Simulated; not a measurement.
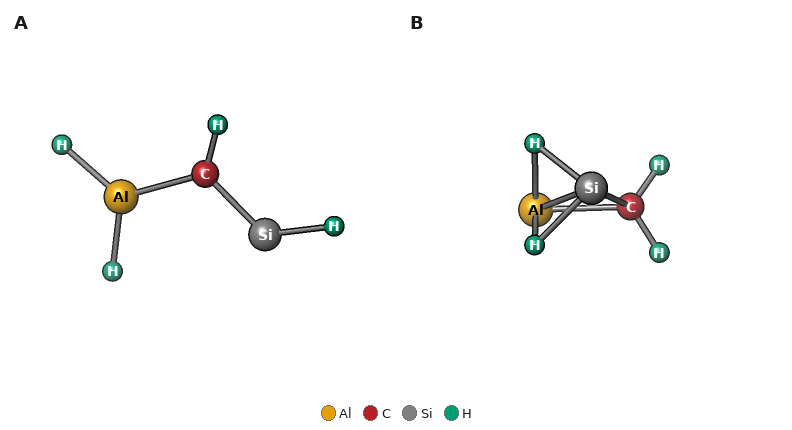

2 stationary structures of one formula. The species is neutral and a spin doublet. Geometries: PBE0-D4/def2-TZVP. Electronic energies: UHF-CCSD(T) (frozen core)/def2-TZVPP, without zero-point energy. No frequency run is at hand to confirm each as a minimum. Each is one conformer, not always the lowest.

### Which is lowest in energy, and by how much?

B is lowest (Cs); A lies 0.686 eV above it (Cs).

The determinant isn't a pure spin state (⟨S²⟩ up to 1.01).

Timing: of two timed runs behind this (CCSD(T)/def2-TZVPP), the shorter needed 77 s of wall time and the longer 89 s, on 2 threads of Intel Xeon Platinum 8259CL. Shared hosts; development build.
